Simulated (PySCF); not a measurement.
# C₅H₄F₂O: a tour of settings

Which settings matter for C₅H₄F₂O (`FC(F)c1ccco1`)?

The runs use PySCF 2.14.0, with density-fitted response routines of our own; the level of theory stands in each step. All values are computed, except where a source is named. Atoms are numbered from 0 throughout.

### Step 1. The starting structure

12 atoms, charge 0, multiplicity 1; geometry from: GFN2-xTB.

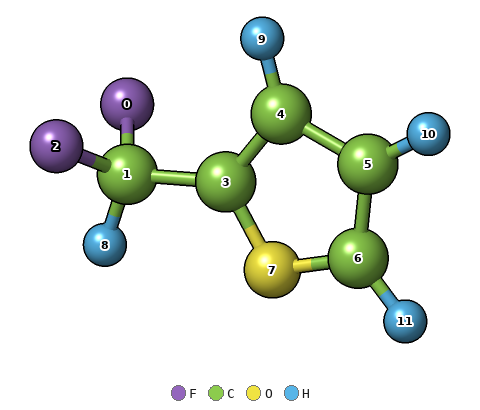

As it starts; fluorine purple, carbon green, oxygen yellow, hydrogen blue, atoms numbered; sticks join atoms by distance.

### Step 2. Shielding tensors: PBE0/pcSseg-1

Job settings and geometry (Å):

```
{"job": {"kind": "nmr", "xc": "PBE0", "basis": "pcSseg-1"}, "charge": 0, "multiplicity": 1}
F      2.390770    -0.389334     1.150229
C      1.874903    -0.180019    -0.088983
F      2.443465     0.973132    -0.528289
C      0.389177    -0.077097    -0.052459
C     -0.444823     0.775254     0.612870
C     -1.757586     0.386820     0.257316
C     -1.618384    -0.666362    -0.593617
O     -0.324554    -0.956059    -0.788219
H      2.209773    -0.999463    -0.742874
H     -0.152701     1.571432     1.266003
H     -2.671569     0.832067     0.591544
H     -2.337271    -1.271056    -1.109547
```

Method: GIAO PBE0/pcSseg-1 NMR shielding, non-relativistic, gas phase.

The run is started by

```bash
> OMP_NUM_THREADS=1 python probes_run.py task.json out
```

This one command runs all jobs of the session in turn.

Output:

```text
coarse grid: 11168 points
cycle   1  E = -467.1065700986  dE =  1.567e+00  |g| = 7.662e-01  |ddm| = 3.278e+00
cycle   2  E = -467.0043594532  dE =  1.022e-01  |g| = 1.118e+00  |ddm| = 1.133e+00
cycle   3  E = -467.2083180341  dE = -2.040e-01  |g| = 7.539e-02  |ddm| = 6.910e-01
cycle   4  E = -467.2089834631  dE = -6.654e-04  |g| = 5.339e-02  |ddm| = 1.064e-01
cycle   5  E = -467.2096238403  dE = -6.404e-04  |g| = 1.174e-02  |ddm| = 4.739e-02
cycle   6  E = -467.2096483600  dE = -2.452e-05  |g| = 4.889e-03  |ddm| = 1.106e-02
cycle   7  E = -467.2096530064  dE = -4.646e-06  |g| = 1.348e-03  |ddm| = 4.078e-03
final grid: 111944 points
cycle   8  E = -467.2796807426  dE = -2.433e-05  |g| = 1.246e-02  |ddm| = 2.962e-02
cycle   9  E = -467.2796247455  dE =  5.600e-05  |g| = 2.138e-02  |ddm| = 2.074e-02
cycle  10  E = -467.2797088769  dE = -8.413e-05  |g| = 1.967e-03  |ddm| = 1.401e-02
cycle  11  E = -467.2797097777  dE = -9.008e-07  |g| = 4.072e-04  |ddm| = 1.870e-03
cycle  12  E = -467.2797098036  dE = -2.596e-08  |g| = 1.514e-04  |ddm| = 3.816e-04
cycle  13  E = -467.2797098082  dE = -4.540e-09  |g| = 3.992e-05  |ddm| = 1.274e-04
cycle  14  E = -467.2797098085  dE = -3.425e-10  |g| = 1.410e-05  |ddm| = 4.336e-05
converged SCF energy = -467.2797098085

GIAO shielding tensors (ppm)
atom      isotropic    diamagn.    paramagn.     s11        s22        s33       span
  0 F      292.882     471.284    -178.403    187.668    330.123    360.855    173.186
  1 C       71.025     232.978    -161.953     55.932     70.422     86.722     30.791
  2 F      292.885     471.281    -178.396    187.597    330.240    360.817    173.220
  3 C       29.929     261.046    -231.117    -43.154     33.655     99.285    142.439
  4 C       68.279     251.698    -183.420    -16.603     52.406    169.032    185.635
  5 C       68.133     255.874    -187.741    -19.050     61.953    161.497    180.547
  6 C       39.361     250.919    -211.558    -39.338     47.720    109.702    149.040
  7 O       31.105     397.611    -366.506   -109.755    -43.000    246.071    355.826
  8 H       24.760      26.157      -1.397     22.160     23.872     28.249      6.089
  9 H       24.451      32.154      -7.703     22.004     24.155     27.192      5.188
 10 H       24.837      30.922      -6.085     22.842     25.636     26.034      3.191
 11 H       24.184      29.765      -5.581     21.160     25.333     26.059      4.899
```

It took 17 s on 1 thread of Intel Xeon Platinum 8488C, shared host; peak memory 0.71 GiB.

Shifts follow as δ = σ(reference) − σ, with reference shieldings (ppm) from runs at the same level and on the same kind of geometry: 1H TMS 31.72, 13C TMS 186.9, 19F CFCl3 170.9, 17O H2O 336.1. The references are single molecules in the gas phase, so shifts against H2O, NH3, PH3, H3PO4 or CFCl3 are not on the usual liquid scales and can be off by tens of ppm. Atoms listed in one row are averaged.

```tsv
atoms	environment	σ (ppm)	δ (ppm)	δ scaled to CDCl3
C3	substituted aromatic carbon next to the ring oxygen	29.9	157.0	151.3
C6	aromatic CH next to the ring oxygen	39.4	147.6	142.1
C5	aromatic CH	68.1	118.8	114.0
C4	aromatic CH	68.3	118.6	113.9
C1	sp3 CH bonded to 2 F, on an aromatic ring	71.0	115.9	111.2
H11	hydrogen on an aromatic CH next to the ring oxygen	24.18	7.53	7.21
H9	hydrogen on an aromatic CH	24.45	7.27	6.96
H8	hydrogen on an sp3 CH bonded to 2 F, on an aromatic ring	24.76	6.96	6.66
H10	hydrogen on an aromatic CH	24.84	6.88	6.59
F0, F2	fluorine of a CF2 group	292.9	-121.9	–
O7	aromatic ring oxygen	31.1	305.0	–
```

The scaled column applies a straight-line fit of computed shieldings to shifts measured in CDCl3; 19F shifts take a fit of their own (root-mean-square error 0.16 ppm for H, 1.9 ppm for C).

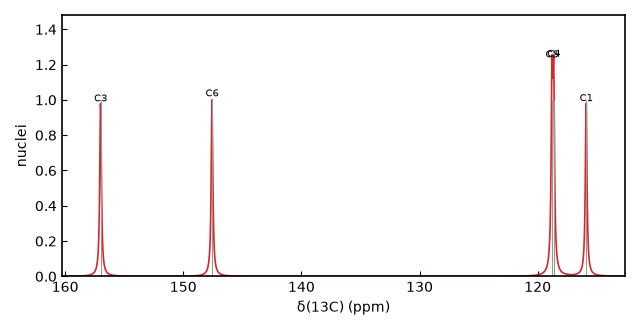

13C lines at the computed shifts, without couplings. Lines are broadened to a width of 0.16 ppm (Lorentzian).

Charges from the same density, by scheme (e):

```tsv
atoms	Mulliken	IAO	Hirshfeld	ESP fit
F0, F2	-0.30	-0.30	-0.11	-0.24
C1	0.62	0.43	0.14	0.42
C3	0.05	0.11	0.03	0.08
C4	-0.11	-0.20	-0.07	-0.17
C5	-0.14	-0.22	-0.08	-0.31
C6	0.16	0.01	0.02	0.02
O7	-0.37	-0.22	-0.05	-0.19
```

IAO charges:

```tsv
atom	value (e)
F0	-0.30
C1	0.43
F2	-0.30
C3	0.11
C4	-0.20
C5	-0.22
C6	0.01
O7	-0.22
H8	0.16
H9	0.18
H10	0.17
H11	0.18
```

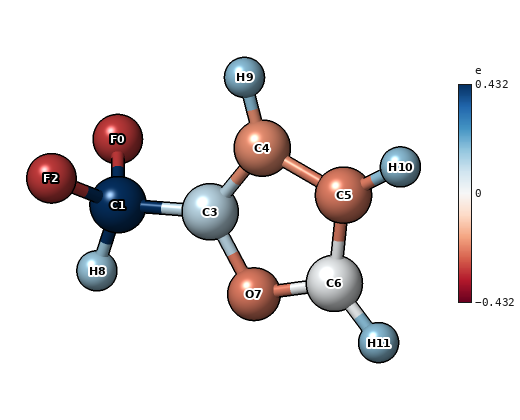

IAO charges, as colours on the atoms.

Mayer bond orders: F0–C1 0.97, C1–F2 0.97, C1–C3 1.02, C3–C4 1.53, C4–C5 1.28, C5–C6 1.59, C6–O7 1.10, O7–C3 1.04.

Ring of atoms C3, C4, C5, C6, O7: NICS(0) -12.4, NICS(1) -10.8, NICS(1)zz -27.6 ppm (means of both faces).

### Step 3. Excited states and response: PBE0/def2-SVPD

Same as in step 2 but for these lines:

```diff
@@ -1,2 +1,2 @@
-{"job": {"kind": "nmr", "xc": "PBE0", "basis": "pcSseg-1"}, "charge": 0, "multiplicity": 1}
+{"job": {"kind": "uv", "xc": "PBE0", "basis": "def2-SVPD", "nstates": 6, "ntriplets": 2}, "charge": 0, "multiplicity": 1}
 F      2.390770    -0.389334     1.150229
```

With the program's defaults for keys left out, this is: TDDFT PBE0/def2-SVPD, vertical, gas phase, core orbitals frozen in the response.

Output:

```text
coarse grid: 11168 points
cycle   1  E = -466.8393869445  dE =  1.500e+00  |g| = 7.131e-01  |ddm| = 7.068e+00
cycle   2  E = -466.7430243558  dE =  9.636e-02  |g| = 1.042e+00  |ddm| = 1.948e+00
cycle   3  E = -466.9337161780  dE = -1.907e-01  |g| = 7.432e-02  |ddm| = 1.188e+00
cycle   4  E = -466.9343975293  dE = -6.814e-04  |g| = 5.071e-02  |ddm| = 2.296e-01
cycle   5  E = -466.9349828813  dE = -5.854e-04  |g| = 1.152e-02  |ddm| = 9.336e-02
cycle   6  E = -466.9350070598  dE = -2.418e-05  |g| = 4.798e-03  |ddm| = 2.151e-02
cycle   7  E = -466.9350118483  dE = -4.789e-06  |g| = 1.220e-03  |ddm| = 8.749e-03
final grid: 111944 points
cycle   8  E = -467.0048605927  dE = -2.067e-05  |g| = 1.169e-02  |ddm| = 1.241e-01
cycle   9  E = -467.0048088843  dE =  5.171e-05  |g| = 2.004e-02  |ddm| = 3.775e-02
cycle  10  E = -467.0048868344  dE = -7.795e-05  |g| = 1.928e-03  |ddm| = 2.529e-02
cycle  11  E = -467.0048877255  dE = -8.910e-07  |g| = 3.672e-04  |ddm| = 4.389e-03
cycle  12  E = -467.0048877488  dE = -2.336e-08  |g| = 1.310e-04  |ddm| = 6.445e-04
cycle  13  E = -467.0048877523  dE = -3.481e-09  |g| = 3.735e-05  |ddm| = 2.355e-04
cycle  14  E = -467.0048877526  dE = -3.029e-10  |g| = 1.456e-05  |ddm| = 7.583e-05
converged SCF energy = -467.0048877526

Static polarisability (au): isotropic 60.729, principal 43.850 61.133 77.205

Singlet excitations
state   eV       nm        f      main configurations
  1   6.0741    204.1   0.25485   H->L 0.96
  2   6.7588    183.4   0.00331   H-1->L 0.53, H->L+2 0.45
  3   6.8493    181.0   0.00226   H->L+1 0.96
  4   7.3583    168.5   0.01487   H->L+3 0.95
  5   7.6337    162.4   0.00803   H->L+4 0.98
  6   7.8651    157.6   0.00308   H->L+5 0.90

Triplet excitations (Tamm-Dancoff, eV): 3.8592 5.3311
```

It took 29 s on 1 thread of Intel Xeon Platinum 8488C, shared host; peak memory 0.81 GiB.

The orbitals next to the gap, with their largest atomic shares:

```tsv
orbital	eV	atoms
HOMO−3	-11.35	O7 37 %, C6 18 %, C5 15 %
HOMO−2	-10.11	F0 22 %, F2 22 %, C1 20 %
HOMO−1	-8.67	C4 28 %, C5 28 %, O7 23 %
HOMO	-7.19	C3 27 %, C6 27 %, C5 14 %
LUMO	-0.57	C3 20 %, O7 18 %, C6 18 %
LUMO+1	0.84	C6 17 %, C5 13 %, O7 12 %
LUMO+2	1.05	C5 30 %, C4 19 %, C6 17 %
```

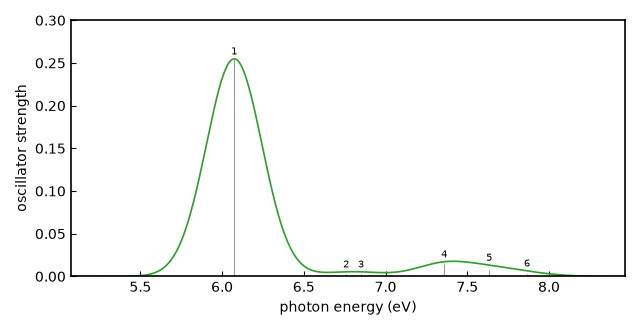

Absorption spectrum from the 6 singlet states computed; above the last one it falls off for lack of states. Lines are broadened to a width of 0.40 eV (Gaussian).

Further results of this job:

```tsv
property	computed
dipole moment (D)	2.47
polarisability (Å³)	9.00
HOMO–LUMO gap (eV)	6.62
−ε(HOMO) (eV)	7.19
```

(Part 1 of 2 ends here.)
